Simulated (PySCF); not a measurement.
# C₇H₅FO₂: a tour of settings

Aim: see how C₇H₅FO₂ (`O=COc1cccc(F)c1`) answers to the choice of functional, basis, grid and SCF options, and what happens with inputs that are wrong on purpose.

Programs: PySCF 2.14.0, with density-fitted response routines of our own. Each step states its level of theory. These are calculated values for one molecule, in the gas phase or a continuum, unless marked as measured. Atoms count from 0, in the outputs and in this text.

## Step 1: The starting structure

15 atoms, charge 0, multiplicity 1; geometry from: GFN2-xTB.

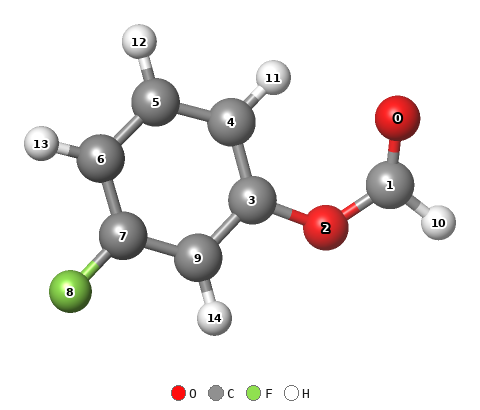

As it starts; oxygen red, carbon grey, fluorine green, hydrogen white, atoms numbered.

## Step 2: Shielding tensors: PBE0/pcSseg-1

What the job is given:

```
{"job": {"kind": "nmr", "xc": "PBE0", "basis": "pcSseg-1"}, "charge": 0, "multiplicity": 1}
O      2.717790     1.578479     0.489089
C      2.851580     0.554068    -0.107856
O      1.928054    -0.328420    -0.462926
C      0.571439    -0.188313    -0.197530
C     -0.056119     1.011981     0.105835
C     -1.425271     1.025240     0.320655
C     -2.175548    -0.132959     0.233123
C     -1.524990    -1.314678    -0.076636
F     -2.237096    -2.452878    -0.171337
C     -0.163110    -1.365826    -0.294685
H      3.824202     0.167372    -0.460825
H      0.511866     1.923741     0.180799
H     -1.911880     1.958332     0.557661
H     -3.240727    -0.132691     0.398639
H      0.325395    -2.295457    -0.535919
```

Level: GIAO PBE0/pcSseg-1 NMR shielding, non-relativistic, gas phase.

Launch:

```bash
$ OMP_NUM_THREADS=1 python probes_run.py task.json out
```

This one command runs all jobs of the session in turn.

The program printed:

```text
coarse grid: 13960 points
cycle   1  E = -519.1615678116  dE =  2.089e+00  |g| = 9.442e-01  |ddm| = 3.894e+00
cycle   2  E = -518.7852312073  dE =  3.763e-01  |g| = 1.699e+00  |ddm| = 1.759e+00
cycle   3  E = -519.3116754514  dE = -5.264e-01  |g| = 3.073e-01  |ddm| = 1.294e+00
cycle   4  E = -519.3282626737  dE = -1.659e-02  |g| = 8.695e-02  |ddm| = 2.577e-01
cycle   5  E = -519.3294133381  dE = -1.151e-03  |g| = 2.629e-02  |ddm| = 6.031e-02
cycle   6  E = -519.3295534746  dE = -1.401e-04  |g| = 7.355e-03  |ddm| = 2.452e-02
cycle   7  E = -519.3295651805  dE = -1.171e-05  |g| = 2.679e-03  |ddm| = 8.182e-03
cycle   8  E = -519.3295668411  dE = -1.661e-06  |g| = 7.126e-04  |ddm| = 2.821e-03
final grid: 139336 points
cycle   9  E = -519.4162784616  dE = -3.058e-05  |g| = 1.269e-02  |ddm| = 4.380e-02
cycle  10  E = -519.4162413582  dE =  3.710e-05  |g| = 1.940e-02  |ddm| = 2.201e-02
cycle  11  E = -519.4163081744  dE = -6.682e-05  |g| = 1.727e-03  |ddm| = 1.324e-02
cycle  12  E = -519.4163086764  dE = -5.020e-07  |g| = 6.004e-04  |ddm| = 1.466e-03
cycle  13  E = -519.4163087370  dE = -6.060e-08  |g| = 1.641e-04  |ddm| = 4.929e-04
cycle  14  E = -519.4163087422  dE = -5.165e-09  |g| = 3.623e-05  |ddm| = 1.557e-04
cycle  15  E = -519.4163087424  dE = -2.353e-10  |g| = 1.758e-05  |ddm| = 4.263e-05
converged SCF energy = -519.4163087424

GIAO shielding tensors (ppm)
atom      isotropic    diamagn.    paramagn.     s11        s22        s33       span
  0 O     -118.029     402.894    -520.923   -422.770   -220.411    289.093    711.863
  1 C       24.238     242.748    -218.510    -83.071     70.578     85.207    168.278
  2 O       88.996     401.117    -312.120    -80.475    131.069    216.394    296.869
  3 C       27.450     257.764    -230.314    -63.575     38.603    107.322    170.896
  4 C       65.161     256.545    -191.383    -16.015     35.490    176.009    192.024
  5 C       50.737     256.302    -205.566    -56.793     32.167    176.836    233.629
  6 C       67.947     256.944    -188.997    -15.805     50.363    169.284    185.089
  7 C       14.061     254.308    -240.246    -72.180     29.645     84.719    156.899
  8 F      284.112     477.813    -193.701    205.448    295.827    351.062    145.614
  9 C       73.790     254.466    -180.677      7.239     56.146    157.984    150.744
 10 H       23.377      24.651      -1.274     18.175     24.014     27.942      9.767
 11 H       23.004      33.513     -10.509     16.858     23.784     28.369     11.511
 12 H       24.021      31.005      -6.985     20.625     24.762     26.675      6.051
 13 H       24.471      29.483      -5.012     20.987     25.278     27.147      6.160
 14 H       24.590      30.868      -6.277     20.587     24.965     28.218      7.630
```

Wall time 29 s (1 thread of Intel Xeon Platinum 8375C at 2.90GHz, shared host); peak memory 0.85 GiB.

Shifts follow as δ = σ(reference) − σ, with reference shieldings (ppm) from runs at the same level and on the same kind of geometry: 1H TMS 31.72, 13C TMS 186.9, 19F CFCl3 170.9, 17O H2O 336.1. The references are single molecules in the gas phase, so shifts against H2O, NH3, PH3, H3PO4 or CFCl3 are not on the usual liquid scales and can be off by tens of ppm.

```
atoms                           environment  σ (ppm)  δ (ppm)  δ scaled to CDCl3
   C7      aromatic carbon bearing fluorine     14.1    172.9              166.8
   C1                 ester carbonyl carbon     24.2    162.7              156.9
   C3        aromatic carbon bearing oxygen     27.4    159.5              153.7
   C5                           aromatic CH     50.7    136.2              131.0
   C4                           aromatic CH     65.2    121.8              116.9
   C6                           aromatic CH     67.9    119.0              114.2
   C9                           aromatic CH     73.8    113.1              108.5
  H11            hydrogen on an aromatic CH    23.00     8.71               8.32
  H10  hydrogen on an ester carbonyl carbon    23.38     8.34               7.97
  H12            hydrogen on an aromatic CH    24.02     7.70               7.36
  H13            hydrogen on an aromatic CH    24.47     7.25               6.94
  H14            hydrogen on an aromatic CH    24.59     7.13               6.82
   O0                 ester carbonyl oxygen   -118.0    454.1                  –
   O2                   ester alkoxy oxygen     89.0    247.1                  –
   F8                         aryl fluorine    284.1   -113.2                  –
```

The scaled column applies a straight-line fit of computed shieldings to shifts measured in CDCl3; 19F shifts take a fit of their own (root-mean-square error 0.16 ppm for H, 1.9 ppm for C).

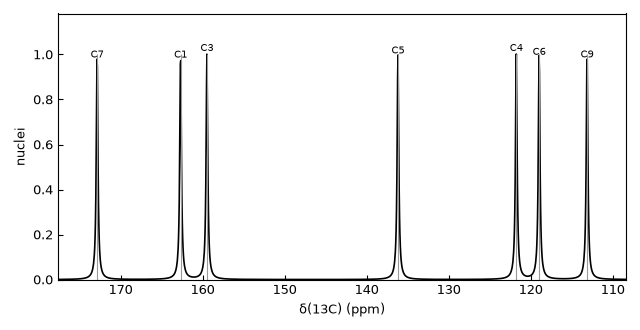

13C lines at the computed shifts, without couplings. Lines are broadened to a width of 0.24 ppm (Lorentzian).

Charges from the same density, by scheme (e):

```
atoms  Mulliken    IAO  Hirshfeld  ESP fit
   O0     -0.39  -0.43      -0.23    -0.51
   C1      0.44   0.41       0.19     0.63
   O2     -0.45  -0.30      -0.08    -0.48
   C3      0.17   0.19       0.08     0.69
   C4     -0.05  -0.20      -0.07    -0.51
   C5     -0.07  -0.13      -0.04    -0.01
   C6     -0.13  -0.20      -0.07    -0.42
   C7      0.33   0.30       0.09     0.50
   F8     -0.28  -0.27      -0.08    -0.21
   C9     -0.14  -0.21      -0.08    -0.60
```

ESP fit charges:

O0 -0.51; C1 0.63; O2 -0.48; C3 0.69; C4 -0.51; C5 -0.01; C6 -0.42; C7 0.50; F8 -0.21; C9 -0.60; H10 0.03; H11 0.26; H12 0.16; H13 0.21; H14 0.26

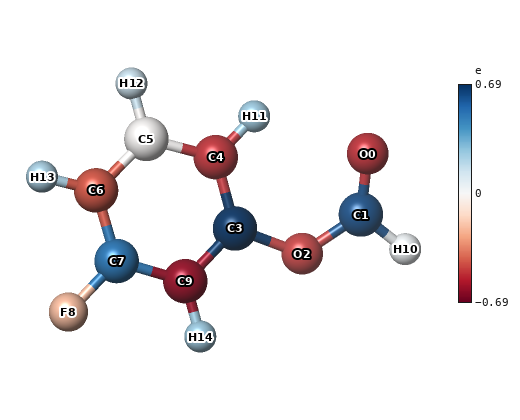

ESP fit charges, as colours on the atoms.

Mayer bond orders: O0–C1 1.98, C1–O2 1.10, O2–C3 0.86, C3–C4 1.42, C4–C5 1.42, C5–C6 1.42, C6–C7 1.42, C7–F8 0.88, C7–C9 1.44, C9–C3 1.38.

Ring of atoms C3, C4, C5, C6, C7, C9: NICS(0) -11.6, NICS(1) -11.4, NICS(1)zz -27.4 ppm (means of both faces).

## Step 3: Excited states and response: PBE0/def2-SVPD

Settings changed since step 2:

```diff
@@ -1,2 +1,2 @@
-{"job": {"kind": "nmr", "xc": "PBE0", "basis": "pcSseg-1"}, "charge": 0, "multiplicity": 1}
+{"job": {"kind": "uv", "xc": "PBE0", "basis": "def2-SVPD", "nstates": 6, "ntriplets": 2}, "charge": 0, "multiplicity": 1}
 O      2.717790     1.578479     0.489089
```

Level: TDDFT PBE0/def2-SVPD, vertical, gas phase, core orbitals frozen in the response.

The program printed:

```text
coarse grid: 13960 points
cycle   1  E = -518.8693078377  dE =  2.003e+00  |g| = 9.000e-01  |ddm| = 1.137e+01
cycle   2  E = -518.4951379716  dE =  3.742e-01  |g| = 1.655e+00  |ddm| = 3.623e+00
cycle   3  E = -519.0138900216  dE = -5.188e-01  |g| = 2.899e-01  |ddm| = 2.428e+00
cycle   4  E = -519.0292619000  dE = -1.537e-02  |g| = 8.259e-02  |ddm| = 4.996e-01
cycle   5  E = -519.0303649054  dE = -1.103e-03  |g| = 2.595e-02  |ddm| = 1.781e-01
cycle   6  E = -519.0305085102  dE = -1.436e-04  |g| = 6.931e-03  |ddm| = 1.209e-01
cycle   7  E = -519.0305192523  dE = -1.074e-05  |g| = 2.557e-03  |ddm| = 2.138e-02
cycle   8  E = -519.0305208546  dE = -1.602e-06  |g| = 6.708e-04  |ddm| = 9.963e-03
final grid: 139336 points
cycle   9  E = -519.1164196496  dE = -3.006e-05  |g| = 1.192e-02  |ddm| = 2.221e-01
cycle  10  E = -519.1163834476  dE =  3.620e-05  |g| = 1.843e-02  |ddm| = 7.250e-02
cycle  11  E = -519.1164474556  dE = -6.401e-05  |g| = 1.565e-03  |ddm| = 4.199e-02
cycle  12  E = -519.1164478950  dE = -4.394e-07  |g| = 5.438e-04  |ddm| = 3.996e-03
cycle  13  E = -519.1164479477  dE = -5.278e-08  |g| = 1.474e-04  |ddm| = 1.061e-03
cycle  14  E = -519.1164479521  dE = -4.391e-09  |g| = 3.580e-05  |ddm| = 7.617e-04
cycle  15  E = -519.1164479524  dE = -2.303e-10  |g| = 1.822e-05  |ddm| = 1.808e-04
converged SCF energy = -519.1164479524

Static polarisability (au): isotropic 86.660, principal 51.060 92.384 116.538

Singlet excitations
state   eV       nm        f      main configurations
  1   5.2929    234.2   0.02064   H->L 0.45, H-1->L 0.21, H->L+1 0.18
  2   5.6226    220.5   0.00224   H-2->L 0.69, H-2->L+2 0.15
  3   5.7353    216.2   0.14062   H->L 0.43, H-1->L 0.28, H->L+1 0.24
  4   6.3849    194.2   0.10689   H-1->L 0.40, H->L+1 0.24, H->L+2 0.17
  5   6.5794    188.4   0.24123   H-1->L+1 0.58, H->L+2 0.18, H-1->L+2 0.09
  6   6.9687    177.9   0.00540   H-2->L+1 0.76, H-2->L 0.14

Triplet excitations (Tamm-Dancoff, eV): 4.0504 4.5632
```

It took 45 s on 1 thread of Intel Xeon Platinum 8375C at 2.90GHz, shared host; peak memory 1 GiB.

Frontier orbitals and where they lie:

```
orbital      eV                      atoms
 HOMO−3  -10.09  O0 23 %, O2 22 %, C5 11 %
 HOMO−2   -8.68   O0 64 %, C1 12 %, O2 8 %
 HOMO−1   -7.79  C9 28 %, C5 20 %, C7 10 %
   HOMO   -7.48  C4 20 %, C6 19 %, C3 16 %
   LUMO   -1.09  C1 17 %, C6 13 %, O0 13 %
 LUMO+1   -0.62  C5 19 %, C4 18 %, C7 16 %
 LUMO+2    0.19  C1 21 %, O0 16 %, O2 14 %
```

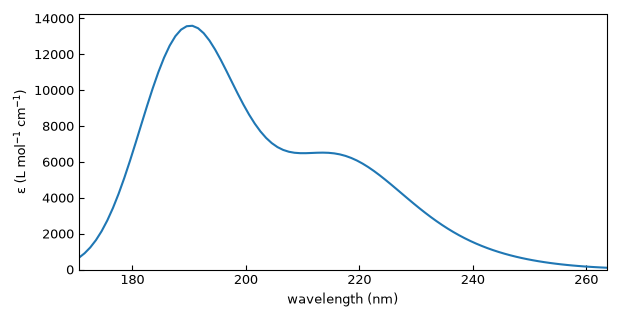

Absorption spectrum: each of the 6 states is a Gaussian band of 0.4 eV half-width at 1/e. Beyond the last state computed it falls off for lack of states.

Further results of this job:

```
           property  computed
  dipole moment (D)      0.66
polarisability (Å³)     12.84
 HOMO–LUMO gap (eV)      6.39
      −ε(HOMO) (eV)      7.48
```

## Step 4: Shielding tensors: CAM-B3LYP/6-31++G**

Settings changed since step 3:

```diff
@@ -1,2 +1,2 @@
-{"job": {"kind": "uv", "xc": "PBE0", "basis": "def2-SVPD", "nstates": 6, "ntriplets": 2}, "charge": 0, "multiplicity": 1}
+{"job": {"kind": "nmr", "xc": "CAM-B3LYP", "basis": "6-31++G**", "pop": true, "grid": 1}, "charge": 0, "multiplicity": 1}
 O      2.717790     1.578479     0.489089
```

Method: GIAO CAM-B3LYP/6-31++G** NMR shielding, non-relativistic, gas phase.

The program printed:

```text
final grid: 64280 points
cycle   1  E = -519.6449551649  dE =  2.375e+00  |g| = 9.615e-01  |ddm| = 1.107e+01
cycle   2  E = -519.4542281088  dE =  1.907e-01  |g| = 1.440e+00  |ddm| = 6.024e+00
cycle   3  E = -519.8267003596  dE = -3.725e-01  |g| = 1.976e-01  |ddm| = 3.243e+00
cycle   4  E = -519.8329978374  dE = -6.297e-03  |g| = 7.868e-02  |ddm| = 8.400e-01
cycle   5  E = -519.8340845232  dE = -1.087e-03  |g| = 1.638e-02  |ddm| = 1.909e-01
cycle   6  E = -519.8341417334  dE = -5.721e-05  |g| = 5.280e-03  |ddm| = 8.724e-02
cycle   7  E = -519.8341484272  dE = -6.694e-06  |g| = 1.230e-03  |ddm| = 3.345e-02
cycle   8  E = -519.8341488359  dE = -4.087e-07  |g| = 7.053e-04  |ddm| = 6.708e-03
cycle   9  E = -519.8341489785  dE = -1.426e-07  |g| = 1.878e-04  |ddm| = 4.391e-03
cycle  10  E = -519.8341489887  dE = -1.020e-08  |g| = 6.828e-05  |ddm| = 1.433e-03
cycle  11  E = -519.8341489904  dE = -1.751e-09  |g| = 2.137e-05  |ddm| = 3.828e-04
cycle  12  E = -519.8341489906  dE = -1.494e-10  |g| = 8.709e-06  |ddm| = 1.291e-04
converged SCF energy = -519.8341489906

GIAO shielding tensors (ppm)
atom      isotropic    diamagn.    paramagn.     s11        s22        s33       span
  0 O      -62.094     395.069    -457.164   -344.528   -150.792    309.037    653.565
  1 C       43.671     245.084    -201.414    -50.986     87.097     94.900    145.886
  2 O      123.994     419.335    -295.341    -30.846    168.950    233.879    264.726
  3 C       45.808     249.404    -203.596    -39.637     55.495    121.567    161.204
  4 C       82.500     270.081    -187.581      7.289     54.482    185.727    178.438
  5 C       68.959     247.484    -178.525    -30.835     52.398    185.314    216.149
  6 C       85.711     268.794    -183.083      8.601     68.580    179.952    171.351
  7 C       33.945     242.255    -208.310    -45.335     47.662     99.508    144.844
  8 F      315.339     475.843    -160.505    247.304    328.484    370.228    122.924
  9 C       90.356     275.074    -184.718     29.339     72.797    168.933    139.593
 10 H       23.361      25.903      -2.542     18.171     24.169     27.743      9.572
 11 H       23.206      31.251      -8.045     17.238     23.419     28.961     11.722
 12 H       24.185      26.249      -2.064     20.792     24.479     27.283      6.491
 13 H       24.654      28.879      -4.225     21.369     25.030     27.561      6.192
 14 H       24.733      33.071      -8.338     21.200     24.631     28.369      7.168
```

Run time: 35 s. Hardware: 1 thread of Intel Xeon Platinum 8375C at 2.90GHz, shared host; peak memory 1 GiB.

This run: δ C7 163.5, C1 153.8, C3 151.6, C5 128.5, H11 8.71, H10 8.56 ppm.

## Step 5: TDDFT and polarisability: PBE0/def2-SVPD

Settings changed since step 4:

```diff
@@ -1,2 +1,2 @@
-{"job": {"kind": "nmr", "xc": "CAM-B3LYP", "basis": "6-31++G**", "pop": true, "grid": 1}, "charge": 0, "multiplicity": 1}
+{"job": {"kind": "uv", "xc": "PBE0", "basis": "def2-SVPD", "nstates": 25, "ntriplets": 5, "tda": false, "scf": {"max_cycle": 2}}, "charge": 0, "multiplicity": 1}
 O      2.717790     1.578479     0.489089
```

With the program's defaults for keys left out, this is: TDDFT PBE0/def2-SVPD, vertical, gas phase, core orbitals frozen in the response.

The program printed:

```text
final grid: 139336 points
cycle   1  E = -518.9533880178  dE =  2.008e+00  |g| = 9.060e-01  |ddm| = 1.129e+01
cycle   2  E = -518.5757140356  dE =  3.777e-01  |g| = 1.662e+00  |ddm| = 3.592e+00
SCF not converged, last energy = -518.5757140356
```

It took 7.8 s on 1 thread of Intel Xeon Platinum 8375C at 2.90GHz, shared host; peak memory 0.85 GiB.

**What went wrong.** The cap of 2 cycles ended the SCF at a gradient of 1.7e+00. The remedy is to raise the cap. Numbers printed on the way are no properties of the molecule.

(Part 1 of 2 ends here.)
